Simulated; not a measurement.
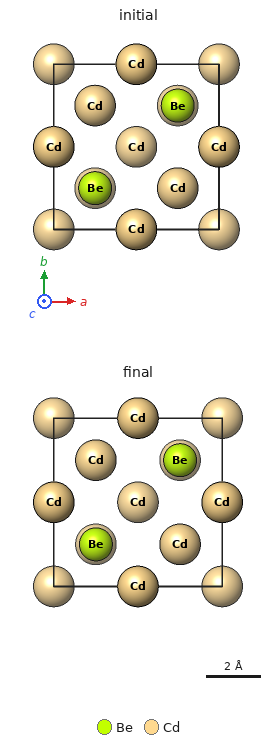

The structure of solid BeCd$_{2}$ (a generated structure, set up in F-43m) (coarse preliminary run) before (top) and after (bottom) a relaxation, at one scale.

A spheres-only model of the conventional cell (4 times the calculation's cell), seen along the c axis. Lengths and directions refer to the drawn axes.

Method: DFT PBE, scalar-relativistic, plane waves, PAW. (plane-wave cutoff 420 eV; k-point mesh 6 × 6 × 6; occupations gaussian; smearing width 0.1 eV; no spin polarisation; cell and atoms relaxed; force threshold 0.04 eV/Å; at most 70 steps)

> What changed between the two?

No atom moves by more than 0.005 Å relative to the cell. Cell: a = b = c 6.205 → 6.323 Å (+1.9 %). Volume +5.9 %. Among the contacts that change: Cd–Cd 2.687 → 2.738 Å, Be–Cd 2.687 → 2.738 Å. The space group stays F-43m (No. 216). Over 2 accepted moves (3 points after the start) the energy falls by 10.7 meV per atom. All forces vanish by symmetry, so only the cell relaxes. Pressure: 3.27 GPa at the start and −0.14 GPa at the end. At 1 point the geometry stayed and the basis and grid were re-selected for the new cell (energy shift of 0.4 meV per atom at most each time). The run took 17 s on 1 thread of Arm Neoverse N1, with other jobs on the host, peak memory 0.32 GiB.
